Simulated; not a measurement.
# Te2Mo: how the settings move a single-point run, part 2 of 2

Question: which choices in the input matter for Te2Mo? The cell is built on a prototype (CdI2 type) and needn't be the phase found in nature.

Reference level DFT, HSE06, plane waves, PAW.

### Step 6. Changing settings: exchange pbe, correlation pbe, coeff 0.3, omega 0.1

File input.yaml:

```yaml
crystal:
  lattice:
    - [3.5194545122, 0.0, 0.0]
    - [-1.7597272561, 3.047937015, 0.0]
    - [0.0, 0.0, 7.2144528865]
  atoms:
    - { symbol: Mo, position: [0.0, 0.0, 0.0] }
    - { symbol: Te, position: [0.3333333333, 0.6666666667, 0.253415608] }
    - { symbol: Te, position: [0.6666666667, 0.3333333333, 0.746584392] }
kpoints:
  mp_grid: { grid: [6, 6, 2] }
hamiltonian:
  xc: { exchange: pbe, correlation: pbe, exx: { coeff: 0.3, omega: 0.1 } }
scf:
  occupations: { method: fermi_dirac, width: 0.02 }
  n_extra_bands: 4
output:
  forces: true
  stress: true
  eigenvalues: true
```

Launch:

```console
dft run input.yaml --threads 4 --pin off --max-ram 3686MiB --backend cpu --events-out ev --progress --plain --runs-dir out
```

Log, shortened:

```text
Warning: output.stress: scf.convergence.dr2_threshold = 1e-7 eV (the SCF's general default) is looser than the 3e-10 eV advised for a printed stress (1e-10 eV for each atom of the cell: 3). What an SCF threshold leaves in a stress goes as its square root, and in the free energy as the [...]
Warning: output.stress: scf.exx.energy_threshold = 1e-6 eV is looser than the 3e-8 eV advised for a stress under a hybrid functional (1e-8 eV for each atom of the cell: 3). Every SCF of the exchange loop can meet its threshold on dr2 while the loop round them stops early: no threshold on [...]
Warning: RAYON_NUM_THREADS=4 ignored (pool sized by the plan → 4); use --threads N
scf.n_extra_bands = 4 over 23 filled bands (N_el = 46.0): the run solves 27 bands
[...]
Pseudopotentials: kind: paw
Pseudopotential: Mo, paw, valence charge 14, recommended cutoff 420 eV (normal), Mo.paw
Pseudopotential: Te, paw, valence charge 16, recommended cutoff 420 eV (normal), Te.paw
Functional definition: unnamed
[...]
Crystal: 3 atoms, lattice volume = 77.390 Å³
Basis set: ecut = 420 eV, 1519 PW (Γ), exchange–correlation on 48×48×100 points (8 copies of the dense FFT grid, shifted against one another)
[...]
Frozen-core exchange: fock
[...]
SCF iter   6: F=-18929.086185 eV  HF=-18929.086185 eV  |F-HF|=1.55e-9  |Δ(HF+E_count)|=  1.49e-10  Δρ=1.40e-6  dr2=1.68e-9  ethr=2.46e-11  ⟨swp⟩=3.6  Hψ=1036  notcnv=0
[...]
hybrid outer 2: dexx = +7.664e-6 eV, tail = 6.55e-8 eV, Δε = 4.00e-3 eV (about 1.40e-4 eV left of the loop's levels), ΔF = 1.24e-3 eV/Å (tail 6.58e-4)
hybrid SCF converged: 2 outer / 16 inner (+8 warm-up), last move |dexx| = 7.66e-6 eV, tail = 6.55e-8 eV
Stability not checked: this state was not tested for a lower state beside it, because the functional holds exact exchange (a hybrid, or Hartree-Fock), whose exchange loop this test does not read (fock_operator; see scf.lower_state_search)
Free energy (F): -18929.086185 eV
Frozen-core exchange: fock
[...]
E sigma→0 (E₀):  -18929.086185 eV
Entropy (-TS):   -0.000000 eV (-0.000 meV/atom)
Fermi energy:    12.504792 eV
[...]
--- Forces (eV/Å), atoms counted from 1 ---
  atom   1  Mo     0.00000000     0.00000000     0.00000000
  atom   2  Te    -0.00000000    -0.00000000    -0.37377820
  atom   3  Te     0.00000000     0.00000000     0.37377820
[...]
--- Stress (GPa, compression-positive) ---
       -3.326649       0.000000      -0.000000
        0.000000      -3.326649      -0.000000
       -0.000000       0.000000      -1.698758
  P = ⅓ Tr σ = -2.7840 GPa (-27.840 kbar)
--- Band table (eV; the first three rows and the last of 14) ---
[... band rows left out ...]
[...]
```

It took 7.3 s on 4 threads of AMD EPYC 9R45 (Zen 5), shared host; peak memory 1.5 GiB.

A change of functional puts the total energy on another scale; the pressure goes from -1.7 to -2.8 GPa and the largest force goes from 0.24 to 0.37 eV/Å. At this fixed cell a lower pressure means that this functional prefers a smaller volume than the reference.

### Step 7. Changing settings: exchange pbe, correlation pbe, coeff 0.2, omega 0.2078

File input.yaml:

```yaml
crystal:
  lattice:
    - [3.5194545122, 0.0, 0.0]
    - [-1.7597272561, 3.047937015, 0.0]
    - [0.0, 0.0, 7.2144528865]
  atoms:
    - { symbol: Mo, position: [0.0, 0.0, 0.0] }
    - { symbol: Te, position: [0.3333333333, 0.6666666667, 0.253415608] }
    - { symbol: Te, position: [0.6666666667, 0.3333333333, 0.746584392] }
kpoints:
  mp_grid: { grid: [6, 6, 2] }
hamiltonian:
  xc:
    exchange: pbe
    correlation: pbe
    exx: { coeff: 0.2, omega: 0.2078 }
scf:
  occupations: { method: fermi_dirac, width: 0.02 }
  n_extra_bands: 4
output:
  forces: true
  stress: true
  eigenvalues: true
```

Launch:

```console
dft run input.yaml --threads 4 --pin off --max-ram 3686MiB --backend cpu --events-out ev --progress --plain --runs-dir out
```

Log, shortened:

```text
Warning: output.stress: scf.convergence.dr2_threshold = 1e-7 eV (the SCF's general default) is looser than the 3e-10 eV advised for a printed stress (1e-10 eV for each atom of the cell: 3). What an SCF threshold leaves in a stress goes as its square root, and in the free energy as the [...]
Warning: output.stress: scf.exx.energy_threshold = 1e-6 eV is looser than the 3e-8 eV advised for a stress under a hybrid functional (1e-8 eV for each atom of the cell: 3). Every SCF of the exchange loop can meet its threshold on dr2 while the loop round them stops early: no threshold on [...]
Warning: RAYON_NUM_THREADS=4 ignored (pool sized by the plan → 4); use --threads N
scf.n_extra_bands = 4 over 23 filled bands (N_el = 46.0): the run solves 27 bands
[...]
[... 4 set-up lines as earlier in the session ...]
[...]
Crystal: 3 atoms, lattice volume = 77.390 Å³
Basis set: ecut = 420 eV, 1519 PW (Γ), exchange–correlation on 48×48×100 points (8 copies of the dense FFT grid, shifted against one another)
[...]
Frozen-core exchange: fock
[...]
SCF iter   5: F=-18924.760195 eV  HF=-18924.760195 eV  |F-HF|=3.02e-10  |Δ(HF+E_count)|=   1.15e-9  Δρ=1.16e-6  dr2=6.03e-10  ethr=1.32e-11  ⟨swp⟩=4.0  Hψ=1163  notcnv=0
[...]
hybrid outer 2: dexx = +2.093e-7 eV, tail = 5.20e-9 eV, Δε = 8.88e-4 eV (about 2.18e-5 eV left of the loop's levels), ΔF = 2.25e-3 eV/Å (tail 2.78e-4)
hybrid SCF converged: 2 outer / 14 inner (+7 warm-up), last move |dexx| = 2.09e-7 eV, tail = 5.20e-9 eV
Stability not checked: this state was not tested for a lower state beside it, because the functional holds exact exchange (a hybrid, or Hartree-Fock), whose exchange loop this test does not read (fock_operator; see scf.lower_state_search)
Free energy (F): -18924.760195 eV
Frozen-core exchange: fock
[...]
E sigma→0 (E₀):  -18924.760180 eV
Entropy (-TS):   -0.000031 eV (-0.010 meV/atom)
Fermi energy:    12.471348 eV
[...]
--- Forces (eV/Å), atoms counted from 1 ---
  atom   1  Mo     0.00000000     0.00000000     0.00000000
  atom   2  Te    -0.00000000    -0.00000000    -0.14421118
  atom   3  Te     0.00000000     0.00000000     0.14421118
[...]
--- Stress (GPa, compression-positive) ---
       -1.625004       0.000000      -0.000000
        0.000000      -1.625004      -0.000000
       -0.000000       0.000000       0.076050
  P = ⅓ Tr σ = -1.0580 GPa (-10.580 kbar)
--- Band table (eV; the first three rows and the last of 14) ---
[... band rows left out ...]
[...]
```

It took 7.1 s on 4 threads of AMD EPYC 9R45 (Zen 5), shared host; peak memory 1.5 GiB.

Total energies don't compare across a change of functional; the pressure goes from -1.7 to -1.1 GPa and the largest force goes from 0.24 to 0.14 eV/Å. At this fixed cell a higher pressure means that this functional prefers a larger volume than the reference.

### Step 8. Changing settings: ecutrho_ratio 12

File input.yaml:

```yaml
crystal:
  lattice:
    - [3.5194545122, 0.0, 0.0]
    - [-1.7597272561, 3.047937015, 0.0]
    - [0.0, 0.0, 7.2144528865]
  atoms:
    - { symbol: Mo, position: [0.0, 0.0, 0.0] }
    - { symbol: Te, position: [0.3333333333, 0.6666666667, 0.253415608] }
    - { symbol: Te, position: [0.6666666667, 0.3333333333, 0.746584392] }
kpoints:
  mp_grid: { grid: [6, 6, 2] }
hamiltonian:
  xc: hse06
scf:
  occupations: { method: fermi_dirac, width: 0.02 }
  n_extra_bands: 4
  max_iter: 74
output:
  forces: true
  stress: true
  eigenvalues: true
basis:
  ecutrho_ratio: 12
```

Launch:

```console
dft run input.yaml --threads 4 --pin off --max-ram 3686MiB --backend cpu --events-out ev --progress --plain --runs-dir out
```

Log, shortened:

```text
Warning: output.stress: scf.convergence.dr2_threshold = 1e-7 eV (the SCF's general default) is looser than the 3e-10 eV advised for a printed stress (1e-10 eV for each atom of the cell: 3). What an SCF threshold leaves in a stress goes as its square root, and in the free energy as the [...]
Warning: output.stress: scf.exx.energy_threshold = 1e-6 eV is looser than the 3e-8 eV advised for a stress under a hybrid functional (1e-8 eV for each atom of the cell: 3). Every SCF of the exchange loop can meet its threshold on dr2 while the loop round them stops early: no threshold on [...]
Warning: RAYON_NUM_THREADS=4 ignored (pool sized by the plan → 4); use --threads N
scf.n_extra_bands = 4 over 23 filled bands (N_el = 46.0): the run solves 27 bands
[...]
[... 4 set-up lines as earlier in the session ...]
[...]
Crystal: 3 atoms, lattice volume = 77.390 Å³
Basis set: ecut = 420 eV, 1519 PW (Γ), exchange–correlation on 90×90×180 points (8 copies of the dense FFT grid, shifted against one another)
[...]
Frozen-core exchange: fock
[...]
SCF iter   6: F=-18926.912842 eV  HF=-18926.912842 eV  |F-HF|=7.64e-10  |Δ(HF+E_count)|=  9.97e-10  Δρ=6.67e-7  dr2=9.16e-10  ethr=8.01e-12  ⟨swp⟩=4.0  Hψ=1024  notcnv=0
[...]
hybrid outer 2: dexx = +1.121e-6 eV, tail = 1.55e-8 eV, Δε = 1.81e-3 eV (about 4.73e-5 eV left of the loop's levels), ΔF = 2.39e-3 eV/Å (tail 5.53e-4)
hybrid SCF converged: 2 outer / 15 inner (+7 warm-up), last move |dexx| = 1.12e-6 eV, tail = 1.55e-8 eV
Stability not checked: this state was not tested for a lower state beside it, because the functional holds exact exchange (a hybrid, or Hartree-Fock), whose exchange loop this test does not read (fock_operator; see scf.lower_state_search)
Free energy (F): -18926.912842 eV
Frozen-core exchange: fock
[...]
E sigma→0 (E₀):  -18926.912833 eV
Entropy (-TS):   -0.000018 eV (-0.006 meV/atom)
Fermi energy:    12.467337 eV
[...]
--- Forces (eV/Å), atoms counted from 1 ---
  atom   1  Mo     0.00000000     0.00000000     0.00000000
  atom   2  Te    -0.00000000    -0.00000000    -0.23980145
  atom   3  Te     0.00000000     0.00000000     0.23980145
[...]
--- Stress (GPa, compression-positive) ---
       -2.285846       0.000000      -0.000000
        0.000000      -2.285846       0.000000
       -0.000000       0.000000      -0.659731
  P = ⅓ Tr σ = -1.7438 GPa (-17.438 kbar)
--- Band table (eV; the first three rows and the last of 14) ---
[... band rows left out ...]
[...]
```

Run time: 8.9 s. Hardware: 4 threads of AMD EPYC 9R45 (Zen 5), shared host; peak memory 1.6 GiB.

Changing the numerical grids leaves the energy as it was (0.0 meV/atom).

### Step 9. Side by side

The summary covers parts 1 to 2.

```tsv
run	ending	energy change	pressure (GPa)	gap (eV)	force (eV/Å)	cycles	time
reference	converged	0	-1.7	0.00	0.24	22	7.2 s
1: mp_grid.grid [6, 6, 4], xc pbe, accuracy low	converged	not comparable	1.9	0.00	0.24	6	0.31 s
2: exchange pbe, correlation pbe, coeff 1.0, omega 0.3	converged	not comparable	-8.8	0.00	1.31	44	10 s
3: exchange pbe, correlation pbe, coeff 0.3, omega 0.5	converged	not comparable	-0.9	0.00	0.14	23	7.2 s
4: exchange pbe, correlation pbe, coeff 0.3, omega 0.1	converged	not comparable	-2.8	0.00	0.37	24	7.3 s
5: exchange pbe, correlation pbe, coeff 0.2, omega 0.2078	converged	not comparable	-1.1	0.00	0.14	21	7.1 s
6: ecutrho_ratio 12	converged	0.0 meV/atom	-1.7	0.00	0.24	22	8.9 s
```

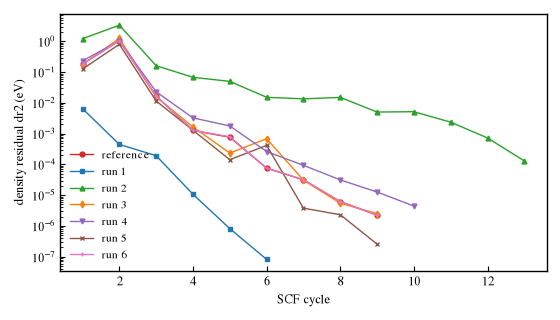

Residual by cycle in the longest SCF loop of each run; runs are numbered as in the table.

«ecutrho_ratio 12» leaves the energy as it was. Of the variants the dearest is «exchange pbe, correlation pbe, coeff 1.0, omega 0.3» (10 s), the cheapest «mp_grid.grid [6, 6, 4], xc pbe, accuracy low» (0.31 s), on a shared host. The reference has no spin polarisation; with Mo present, a magnetic state may lie lower.
